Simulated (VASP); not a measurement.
# Workfunction calculation, with input and output: Al (part 1 of 2)

- system: Al (slab, 9 atoms in the cell)
- method: Kohn-Sham DFT of a periodic cell, r2SCAN, VASP PAW PBE potentials, recommended, no spin polarisation (VASP 6.6.1)

The run did not end well.

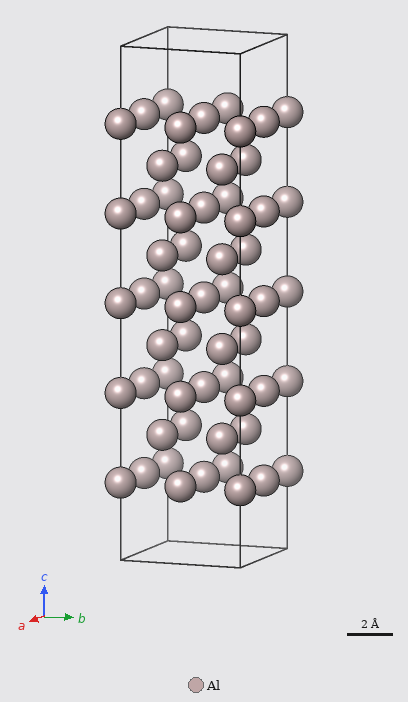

The structure as given in the input (spheres-only view of the 2 × 2 repeat of the cell, with the vacuum cut short, seen slightly off an axis).

INCAR:
```
SYSTEM = Al
  PREC = Accurate
  ENCUT = 520
  EDIFF = 1E-7
  ISMEAR = 0
  SIGMA = 0.1
  LREAL = .FALSE.
  LASPH = .TRUE.
  NELM = 60
  ALGO = Normal
  ISIF = 2
  LWAVE = .FALSE.
  LCHARG = .TRUE.
  METAGGA = R2SCAN
  LMIXTAU = .TRUE.
  LELF = .TRUE.
  LVHAR = .TRUE.
  LVACPOTAV = .TRUE.
```

KPOINTS:
```
Automatic mesh
0
G
  16 16 1
  0 0 0
```

POSCAR:
```
Al
1.0
    2.8609540367      0.0000000000      0.0000000000
    0.0000000000      2.8609540367      0.0000000000
    0.0000000000      0.0000000000     30.1840000000
Al
9
Direct
    0.0000000000      0.0000000000      0.2319109462
    0.5000000000      0.5000000000      0.2989332096
    0.0000000000      0.0000000000      0.3659554731
    0.5000000000      0.5000000000      0.4329777365
    0.0000000000      0.0000000000      0.5000000000
    0.5000000000      0.5000000000      0.5670222635
    0.0000000000      0.0000000000      0.6340445269
    0.5000000000      0.5000000000      0.7010667904
    0.0000000000      0.0000000000      0.7680890538
```

Run on 1 thread of Intel Xeon (Sapphire Rapids), 64 GiB of memory available, shared host.

Launched with:
```bash
cat potpaw_PBE.64/Al/POTCAR > POTCAR
mpirun -np 1 vasp_std > vasp.out
```

OSZICAR:
```
N       E                     dE             d eps       ncg     rms          rms(c)
DAV:   1     0.470315252056E+02    0.47032E+02   -0.92345E+03  1628   0.113E+03
DAV:   2    -0.562193504377E+02   -0.10325E+03   -0.99879E+02  2132   0.162E+02
DAV:   3    -0.617176735948E+02   -0.54983E+01   -0.52548E+01  2296   0.356E+01
DAV:   4    -0.619627468078E+02   -0.24507E+00   -0.23350E+00  2674   0.796E+00
DAV:   5    -0.619717679236E+02   -0.90211E-02   -0.83854E-02  2448   0.117E+00    0.891E+00
DAV:   6    -0.631608258358E+02   -0.11891E+01   -0.21902E+01  2244   0.167E+01    0.571E+00
DAV:   7    -0.624534482015E+02    0.70738E+00   -0.37888E+01  2378   0.246E+01    0.463E+00
DAV:   8    -0.606651390821E+02    0.17883E+01   -0.11032E+01  2244   0.131E+01    0.134E+00
DAV:   9    -0.606006245382E+02    0.64515E-01   -0.47784E-01  2104   0.380E+00    0.694E-01
DAV:  10    -0.605057152728E+02    0.94909E-01   -0.51704E-02  2224   0.137E+00    0.593E-01
DAV:  11    -0.604355186271E+02    0.70197E-01   -0.67081E-03  2106   0.487E-01    0.393E-01
DAV:  12    -0.603621436445E+02    0.73375E-01   -0.34152E-03  1984   0.313E-01    0.315E-01
DAV:  13    -0.600692692146E+02    0.29287E+00   -0.18397E-02  1912   0.730E-01    0.271E-01
DAV:  14    -0.599839647129E+02    0.85305E-01   -0.50802E-03  2072   0.432E-01    0.108E-01
DAV:  15    -0.599002253871E+02    0.83739E-01   -0.19361E-03  1932   0.246E-01    0.113E-01
DAV:  16    -0.598734178127E+02    0.26808E-01   -0.43491E-04  2130   0.126E-01    0.123E-01
DAV:  17    -0.598564947546E+02    0.16923E-01   -0.94270E-05  2170   0.537E-02    0.133E-01
DAV:  18    -0.598374738201E+02    0.19021E-01   -0.70182E-04  1870   0.160E-01    0.506E-02
DAV:  19    -0.595817595369E+02    0.25571E+00   -0.36283E-02  1780   0.111E+00    0.546E-01
DAV:  20    -0.595837143338E+02   -0.19548E-02   -0.77703E-04  2178   0.183E-01    0.352E-01
DAV:  21    -0.595854692892E+02   -0.17550E-02   -0.50852E-05  2322   0.496E-02    0.292E-01
DAV:  22    -0.595585584589E+02    0.26911E-01   -0.13965E-03  1724   0.251E-01    0.406E-01
DAV:  23    -0.595426768388E+02    0.15882E-01   -0.69030E-04  1888   0.187E-01    0.376E-01
DAV:  24    -0.595430158061E+02   -0.33897E-03   -0.30940E-05  1962   0.352E-02    0.288E-01
DAV:  25    -0.595291633076E+02    0.13852E-01   -0.52379E-04  1654   0.171E-01    0.175E-01
DAV:  26    -0.595211498116E+02    0.80135E-02   -0.29122E-04  1822   0.122E-01    0.100E-01
DAV:  27    -0.595143754689E+02    0.67743E-02   -0.21338E-04  1632   0.110E-01    0.288E-02
DAV:  28    -0.595086042843E+02    0.57712E-02   -0.19982E-04  1644   0.104E-01    0.188E-02
DAV:  29    -0.595047834756E+02    0.38208E-02   -0.11776E-04  1724   0.793E-02    0.186E-02
DAV:  30    -0.595029762706E+02    0.18072E-02   -0.27461E-05  1874   0.402E-02    0.121E-02
DAV:  31    -0.595017256222E+02    0.12506E-02   -0.18139E-05  1700   0.306E-02    0.945E-03
DAV:  32    -0.594965187938E+02    0.52068E-02   -0.32674E-04  1634   0.139E-01    0.590E-02
DAV:  33    -0.594880261877E+02    0.84926E-02   -0.13785E-03  1628   0.285E-01    0.758E-02
DAV:  34    -0.594859156143E+02    0.21106E-02   -0.11124E-04  1910   0.893E-02    0.671E-02
DAV:  35    -0.594832458379E+02    0.26698E-02   -0.46645E-04  1632   0.189E-01    0.459E-02
DAV:  36    -0.594824889129E+02    0.75693E-03   -0.31421E-04  1640   0.155E-01    0.376E-02
DAV:  37    -0.594825367223E+02   -0.47809E-04   -0.58400E-06  2194   0.137E-02    0.337E-02
DAV:  38    -0.594818540256E+02    0.68270E-03   -0.19170E-04  1634   0.124E-01    0.271E-02
DAV:  39    -0.594819584251E+02   -0.10440E-03   -0.14541E-05  1644   0.333E-02    0.261E-02
DAV:  40    -0.594819091347E+02    0.49290E-04   -0.32264E-06  1724   0.178E-02    0.261E-02
DAV:  41    -0.594814689358E+02    0.44020E-03   -0.12523E-03  1628   0.294E-01    0.202E-02
DAV:  42    -0.594813726896E+02    0.96246E-04   -0.13379E-05  2062   0.266E-02    0.193E-02
DAV:  43    -0.594815544342E+02   -0.18174E-03   -0.34153E-05  1634   0.608E-02    0.190E-02
DAV:  44    -0.594814616333E+02    0.92801E-04   -0.12791E-05  1640   0.372E-02    0.172E-02
DAV:  45    -0.594817007097E+02   -0.23908E-03   -0.57172E-05  1640   0.691E-02    0.113E-02
DAV:  46    -0.594819272898E+02   -0.22658E-03   -0.68556E-05  1644   0.856E-02    0.104E-02
DAV:  47    -0.594820361935E+02   -0.10890E-03   -0.15394E-04  1632   0.116E-01    0.110E-02
DAV:  48    -0.594821346375E+02   -0.98444E-04   -0.95442E-06  1800   0.310E-02    0.110E-02
DAV:  49    -0.594819136921E+02    0.22095E-03   -0.18347E-05  1640   0.416E-02    0.937E-03
DAV:  50    -0.594820324731E+02   -0.11878E-03   -0.18041E-04  1632   0.878E-02    0.883E-03
DAV:  51    -0.594821466860E+02   -0.11421E-03   -0.59447E-05  1632   0.487E-02    0.808E-03
DAV:  52    -0.594820762811E+02    0.70405E-04   -0.52244E-06  1644   0.205E-02    0.851E-03
DAV:  53    -0.594820885511E+02   -0.12270E-04   -0.13682E-05  1632   0.410E-02    0.842E-03
DAV:  54    -0.594819312192E+02    0.15733E-03   -0.27887E-05  1632   0.507E-02    0.681E-03
DAV:  55    -0.594820657361E+02   -0.13452E-03   -0.13378E-05  1636   0.312E-02    0.497E-03
DAV:  56    -0.594818558221E+02    0.20991E-03   -0.23585E-05  1632   0.478E-02    0.363E-03
DAV:  57    -0.594819175891E+02   -0.61767E-04   -0.54306E-05  1632   0.752E-02    0.108E-03
DAV:  58    -0.594819624456E+02   -0.44856E-04   -0.51239E-05  1632   0.789E-02    0.145E-03
DAV:  59    -0.594820008323E+02   -0.38387E-04   -0.73786E-06  1636   0.287E-02    0.124E-03
DAV:  60    -0.594819593095E+02    0.41523E-04   -0.65244E-06  1638   0.272E-02
   1 F= -.59481959E+02 E0= -.59474708E+02  d E =-.145021E-01
```

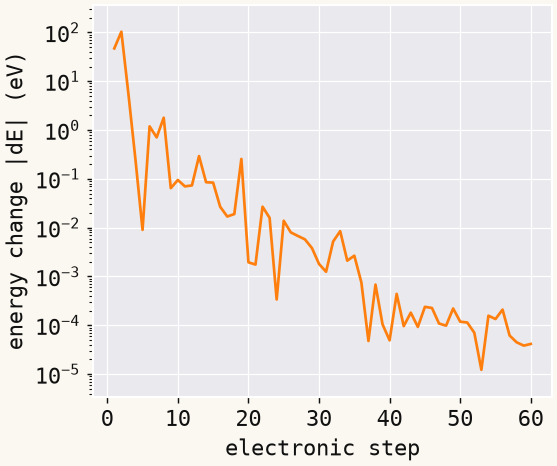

Convergence of the self-consistent field: energy change |dE| against the electronic step. It takes 60 electronic steps. The density is held fixed in the first few steps, and dE rises again when its update begins.

Parts of OUTCAR:
```
SYSTEM = Al
   PREC = Accurate
   ENCUT = 520
   EDIFF = 1E-7
   ISMEAR = 0
   LREAL = .FALSE.
   LASPH = .TRUE.
   NELM = 60
   ISIF = 2
   METAGGA = R2SCAN

 ion  position               nearest neighbor table
   1  0.000  0.000  0.232-   2 2.86   2 2.86   2 2.86   2 2.86
   2  0.500  0.500  0.299-   1 2.86   1 2.86   1 2.86   1 2.86   3 2.86   3 2.86   3 2.86   3 2.86

   3  0.000  0.000  0.366-   4 2.86   4 2.86   4 2.86   4 2.86   2 2.86   2 2.86   2 2.86   2 2.86

   4  0.500  0.500  0.433-   3 2.86   3 2.86   3 2.86   3 2.86   5 2.86   5 2.86   5 2.86   5 2.86

   5  0.000  0.000  0.500-   4 2.86   6 2.86   4 2.86   6 2.86   4 2.86   6 2.86   4 2.86   6 2.86

   6  0.500  0.500  0.567-   7 2.86   7 2.86   7 2.86   7 2.86   5 2.86   5 2.86   5 2.86   5 2.86

   7  0.000  0.000  0.634-   6 2.86   6 2.86   6 2.86   6 2.86   8 2.86   8 2.86   8 2.86   8 2.86

   8  0.500  0.500  0.701-   9 2.86   9 2.86   9 2.86   9 2.86   7 2.86   7 2.86   7 2.86   7 2.86

   9  0.000  0.000  0.768-   8 2.86   8 2.86   8 2.86   8 2.86

  LATTYP: Found a simple tetragonal cell.
 ALAT       =     2.8609540367
 C/A-ratio  =    10.5503267836

  Lattice vectors:

 A1 = (   2.8609540367,   0.0000000000,   0.0000000000)
 A2 = (   0.0000000000,   2.8609540367,   0.0000000000)
 A3 = (   0.0000000000,   0.0000000000,  30.1840000000)

Analysis of symmetry for initial positions (statically):
=====================================================================
 Subroutine PRICEL returns:
 Original cell was already a primitive cell.

 Routine SETGRP: Setting up the symmetry group for a
 simple tetragonal supercell.

 Subroutine GETGRP returns: Found 16 space group operations
 (whereof 16 operations were pure point group operations)
 out of a pool of 16 trial point group operations.

The static configuration has the point symmetry D_4h.

Analysis of symmetry for dynamics (positions and initial velocities):
=====================================================================
 Subroutine PRICEL returns:
 Original cell was already a primitive cell.

 Routine SETGRP: Setting up the symmetry group for a
 simple tetragonal supercell.

 Subroutine GETGRP returns: Found 16 space group operations
 (whereof 16 operations were pure point group operations)
 out of a pool of 16 trial point group operations.

The dynamic configuration has the point symmetry D_4h.

 Subroutine INISYM returns: Found 16 space group operations
 (whereof 16 operations are pure point group operations),
 and found     1 'primitive' translations

----------------------------------------------------------------------------------------

                                     Primitive cell

  volume of cell :     247.0578

  direct lattice vectors                    reciprocal lattice vectors
     2.860954037  0.000000000  0.000000000     0.349533752  0.000000000  0.000000000
     0.000000000  2.860954037  0.000000000     0.000000000  0.349533752  0.000000000
     0.000000000  0.000000000 30.184000000     0.000000000  0.000000000  0.033130135

  length of vectors
     2.860954037  2.860954037 30.184000000     0.349533752  0.349533752  0.033130135

  position of ions in fractional coordinates (direct lattice)
     0.000000000  0.000000000  0.231910946
     0.500000000  0.500000000  0.298933210
     0.000000000  0.000000000  0.365955473
     0.500000000  0.500000000  0.432977736
     0.000000000  0.000000000  0.500000000
     0.500000000  0.500000000  0.567022264
     0.000000000  0.000000000  0.634044527
     0.500000000  0.500000000  0.701066790
     0.000000000  0.000000000  0.768089054

  ion indices of the primitive-cell ions
   primitive index   ion index
                 1           1
                 2           2
                 3           3
                 4           4
                 5           5
                 6           6
                 7           7
                 8           8
                 9           9

----------------------------------------------------------------------------------------

 KPOINTS: Automatic mesh

Automatic generation of k-mesh.
 Grid dimensions read from file:
 generate k-points for:   16   16    1

 Generating k-lattice:

  Cartesian coordinates                     Fractional coordinates (reciprocal lattice)
     0.021845860  0.000000000  0.000000000     0.062500000  0.000000000  0.000000000
     0.000000000  0.021845860  0.000000000     0.000000000  0.062500000  0.000000000
     0.000000000  0.000000000  0.033130135     0.000000000  0.000000000  1.000000000

  Length of vectors
     0.021845860  0.021845860  0.033130135

  Shift w.r.t. Gamma in fractional coordinates (k-lattice)
     0.000000000  0.000000000  0.000000000

 Subroutine IBZKPT returns following result:
 ===========================================

 Found     45 irreducible k-points:
```

Timing: the VASP run behind this lasted 23 min of wall time on one MPI rank of Intel Xeon Platinum 8488C (Sapphire Rapids). The machine was shared with other jobs.
